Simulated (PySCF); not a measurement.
Atomic calculation for No⁶⁴⁺

System: No⁶⁴⁺, configuration 1s2 2s2 2p6 3s2 3p6 3d10 4s2 4p6 4d2, multiplicity 3.
Method: unrestricted HF, even-tempered 17s14p8d4f3g, spin-free X2C-1e, Gaussian nucleus (PySCF).

**The input**
```python
from pyscf import gto, scf, dft, mp, cc
mol = gto.M(atom="No 0 0 0", charge=64, spin=2, symmetry="D2h",
            basis=gto.etbs([(0, 17, 11, 2.5), (1, 14, 14, 2.5), (2, 8, 14, 2.5), (3, 4, 57, 2.7), (4, 3, 85, 2.7)]),
            nucmod="G")
mf = scf.UHF(mol).sfx2c1e()
mf.irrep_nelec = {'Ag': (7, 6), 'B1g': (2, 1), 'B2g': (1, 1), 'B3g': (1, 1), 'B1u': (3, 3), 'B2u': (3, 3), 'B3u': (3, 3)}
mf.kernel()
```

The script is an equivalent of what the driver set up; the driver started from orbitals of its own, so the log can be shorter than this script's would be, and it computed the properties (radii, ⟨L²⟩, response) afterwards. It held the occupations shell by shell, which the script's counts by irreducible representation don't always enforce.

Hardware: 1 CPU thread, shared host.

**Log (extracts)**
```
damping factor = 0
level_shift factor = 0
DIIS = <class 'pyscf.scf.diis.CDIIS'>
diis_start_cycle = 1
diis_space = 10
diis_damp = 0
SCF conv_tol = 1e-09
SCF conv_tol_grad = None
number electrons alpha = 20  beta = 18
cycle= 1 E= -33123.9581356833  delta_E= -0.00655  |g|= 0.0442  |ddm|= 0.0185
cycle= 2 E= -33123.9581693653  delta_E= -3.37e-05  |g|= 0.0036  |ddm|= 0.00132
cycle= 3 E= -33123.9581695911  delta_E= -2.26e-07  |g|= 6.37e-05  |ddm|= 0.000117
cycle= 4 E= -33123.9581695912  delta_E= -7.28e-11  |g|= 6.79e-06  |ddm|= 1.34e-06
converged SCF energy = -33123.9581695912  <S^2> = 2.0001694  2S+1 = 3.0001129
```

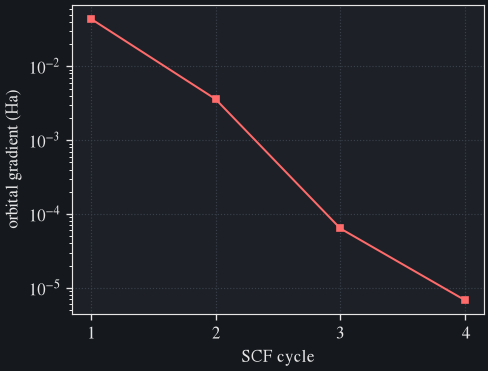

Figure 1. Convergence: orbital gradient against the SCF cycle. The residual falls at every step. It goes from 0.044 to 6.8×10⁻⁶ in 4 steps.

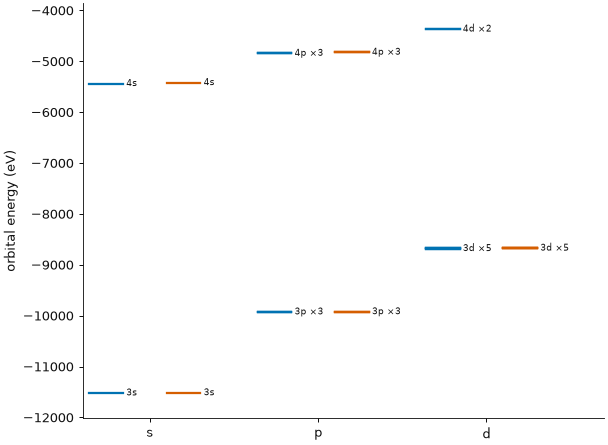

Figure 2. Orbital energies of the mean field, from the top down to −11.52 keV, by angular momentum, α spin at the left of each column and β at the right; ×n counts the orbitals under one label. The highest filled orbital is 4d α at −4359 eV, the lowest empty one d α at −4268 eV.

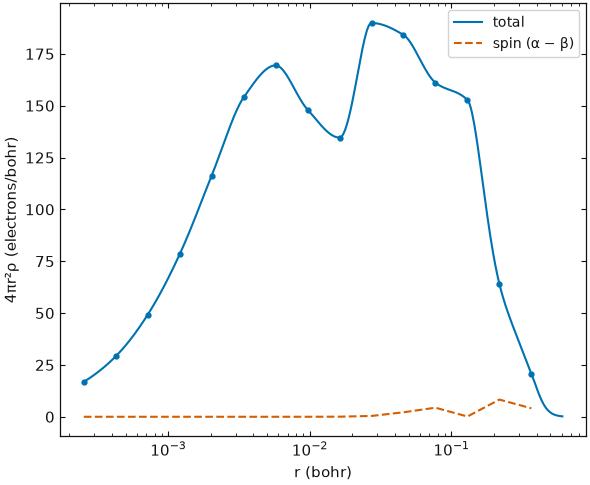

Figure 3. Spherically averaged radial density 4πr²ρ of the mean field and its spin part; markers are the stored points, which are sparse, and the line is a monotone interpolation between them. The largest stored value is 190 electrons/bohr at r = 0.027 bohr. Root-mean-square radii of the shells: 3d 0.128, 3s 0.133, 3p 0.139, 4s 0.268, 4d 0.285, 4p 0.287 bohr.

**Results in brief**

```tsv
quantity	value
outcome	converged
total energy	−33123.9582 hartree
⟨S²⟩	2.000
⟨L²⟩	12.00
SCF iterations	4
CPU time	12 s (integrals apart)
```

**Notes**

Radii and densities are those of the two-component orbitals, without the picture-change correction, so the innermost s shells come out slightly too small (about 1 % for 1s near Z = 40, more for heavier atoms).
